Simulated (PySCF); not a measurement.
C7H11NSi

Input

```
{"job": {"kind": "nmr", "xc": "PBE0", "basis": "pcSseg-1"}, "charge": 0, "multiplicity": 1}
C     -2.145571    -0.689133    -1.106133
C     -1.881869    -0.320971     0.345700
Si    -2.759859     1.244888     1.073045
C     -0.914753     1.608829     1.072899
C     -0.569248     0.413899     0.550706
C      0.692194    -0.099828     0.230564
C      1.741697    -0.617631    -0.066160
C      3.083397    -1.077146    -0.390919
N      4.106601    -0.040322    -0.305186
H     -1.394147    -1.390927    -1.468920
H     -2.113053     0.198822    -1.735388
H     -3.125975    -1.149672    -1.212751
H     -1.928095    -1.226973     0.955785
H     -3.429801     1.073877     2.361615
H     -3.601835     1.976062     0.127124
H     -0.244252     2.405750     1.354846
H      3.093010    -1.476747    -1.411874
H      3.364989    -1.886089     0.293619
H      4.140009     0.340003     0.635559
H      3.881412     0.723987    -0.934436
```

Launched as:

```sh
OMP_NUM_THREADS=1 python probes_run.py task.json out
```

Geometry: GFN2-xTB.

All numbers below come from PBE0/pcSseg-1, SCF density, gas phase, non-relativistic (PySCF).

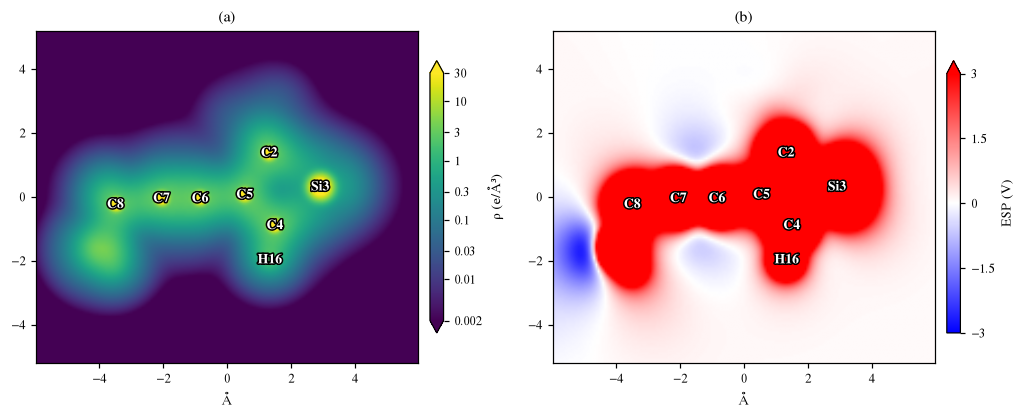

Figure 1. (a) total electron density; (b) electrostatic potential on the plane of atoms C5, C4 and H16.

Q: Interpret the plot.

A: Atoms in the plane: C, Si and H.
C–C (1.21 Å): ρ at the midpoint is about 2.7 e/Å³.
C–Si (1.88 Å): ρ is about 0.9 e/Å³ halfway.
C–C (1.35 Å): ρ is about 2.2 e/Å³ halfway.
C–C (1.40 Å): the density is about 2 e/Å³ at the midpoint.
C–Si (1.94 Å): the density is about 0.86 e/Å³ at the midpoint.
In this plane, outside the dense part of the molecule, the potential is most negative (−2.6 V) near N9, which lies off the plane.

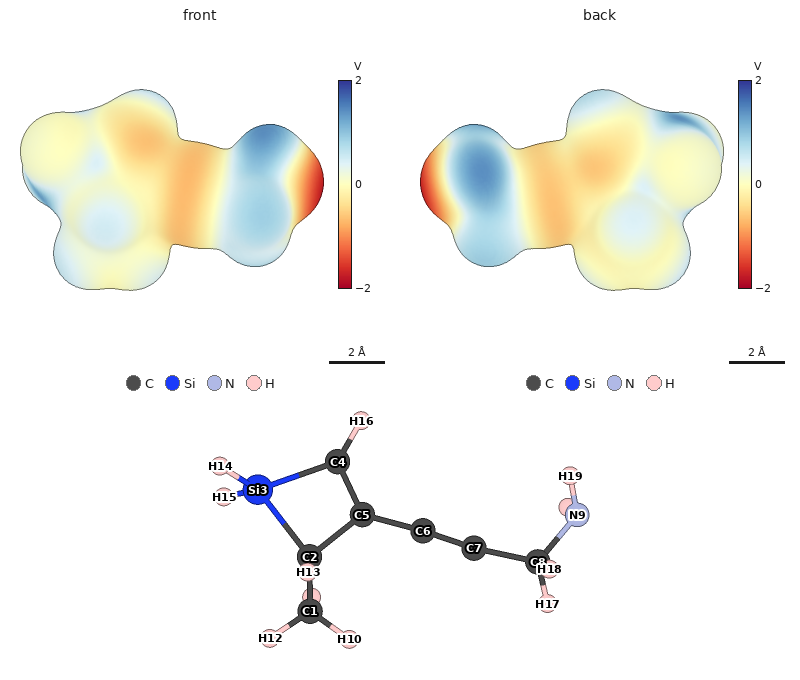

Figure 2. The molecular electrostatic potential painted on the density surface at 0.002 e/bohr³, seen from the front and from behind; red is negative and blue positive. The bare structure is drawn below in the same view.

Q: Where is the surface potential most negative and most positive?

A: The most negative region (about −1.7 V) lies over N9, the most positive (about +1.4 V) over Si3, H19 and H20. N9 is a likely acceptor of a hydrogen bond.

Q: How polar is the molecule by this calculation?

A: Its dipole moment is 0.48 D.

Timing: the PBE0/pcSseg-1 NMR shielding run behind this (20 atoms in its input) took 95 s on one thread of Arm Neoverse N1, with a peak memory of 1.1 GiB. The host was shared, so the time is rough.
